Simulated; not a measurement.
CH₃OSi (doublet)

The calculation's input:

```
crystal:
  periodic: [false, false, false]
  atoms:
    - { symbol: O, position_ang: [-0.4055, -1.67382, 0.91567] }
    - { symbol: C, position_ang: [-0.24267, -0.93941, -0.05732] }
    - { symbol: Si, position_ang: [0.21951, 0.84406, 0.05921] }
    - { symbol: H, position_ang: [-0.60907, -2.51383, 1.39841] }
    - { symbol: H, position_ang: [0.38231, 1.60715, -1.16541] }
    - { symbol: H, position_ang: [0.42385, 1.51506, 1.32599] }
magnetization:
  spin_polarized: true
  initial_magnetization: 1
basis:
  gaussian: { orbitals: def2-SVP }
hamiltonian:
  xc: pbe0
  dispersion: d4
relax:
  f_tol: 0.02
  max_steps: 50
output:
  orbitals: {}
```

Launched as:

```sh
dft run input.yaml --threads 1 --pin off --max-ram 2048MiB --backend cpu --events-out ev --progress --plain --runs-dir out
```

The fields are those of the relaxed geometry.

All numbers below come from UKS PBE0-D4/def2-SVP.

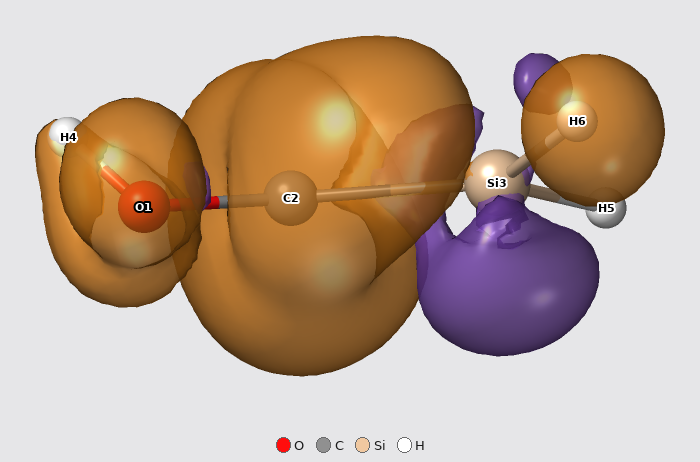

Figure 1. Isosurfaces of the spin density at +0.015 (orange) and −0.015 e/Å³ (purple), seen from one side.

Q: Describe the spin distribution.

A: The unpaired spin (1 electron) lies mostly on C2 (about 0.7) and O1 (about 0.2), in electrons by Hirshfeld's partition.

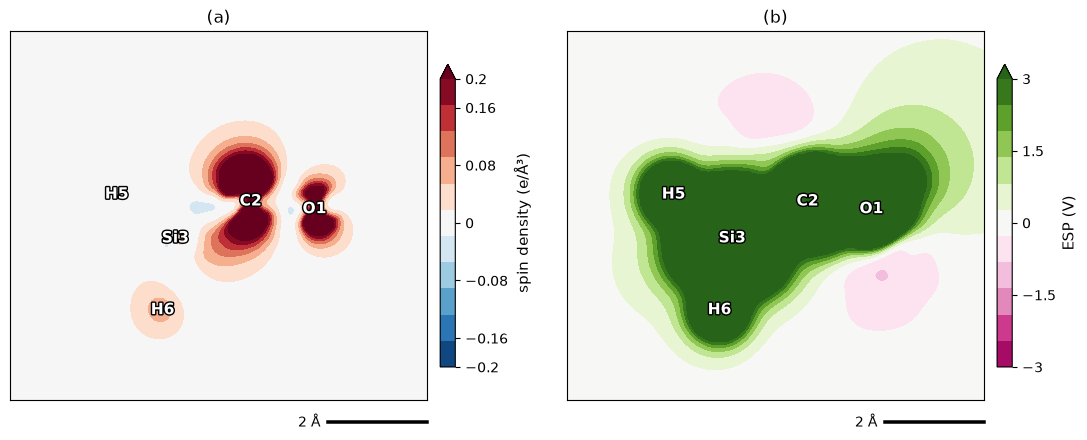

Figure 2. (a) spin density (α minus β); (b) molecular electrostatic potential on the plane of atoms C2, Si3 and H5.

Q: Describe what can be read from this map.

A: The section cuts through O, C, Si and H sites.

In this plane, outside the dense part of the molecule, the potential is most negative (−0.9 V) near O1.

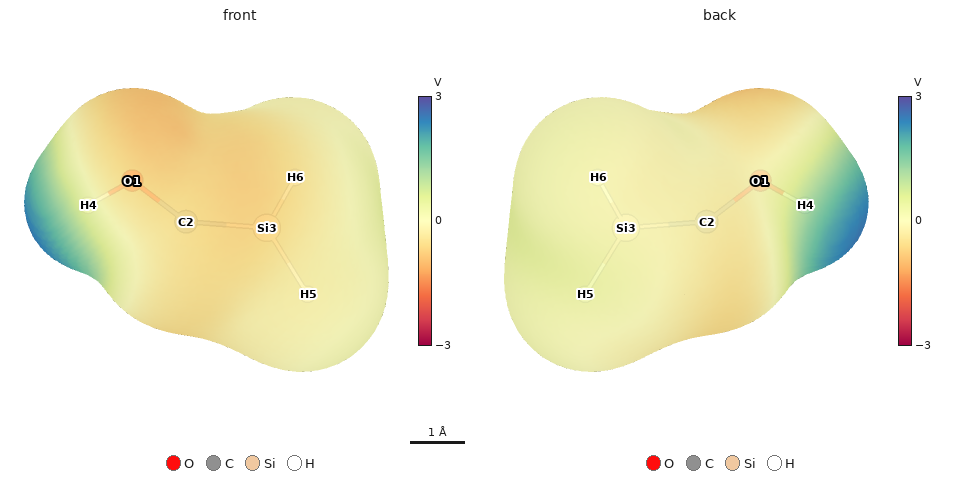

Figure 3. The electrostatic potential painted on the density surface at 0.001 e/bohr³, seen from the front and from behind; the colour scale runs from red (negative) to blue (positive).

Q: Describe the electrostatic potential map.

A: The most negative region (about −0.9 V) lies over O1, the most positive (about +2.5 V) over H4.

Run time: the PBE0-D4/def2-SVP relaxation behind this (6 atoms in its input) took 24 s (wall time) on one thread of Intel Xeon 6975P-C (Granite Rapids). The host was shared, so the time is rough. The program was a development build.
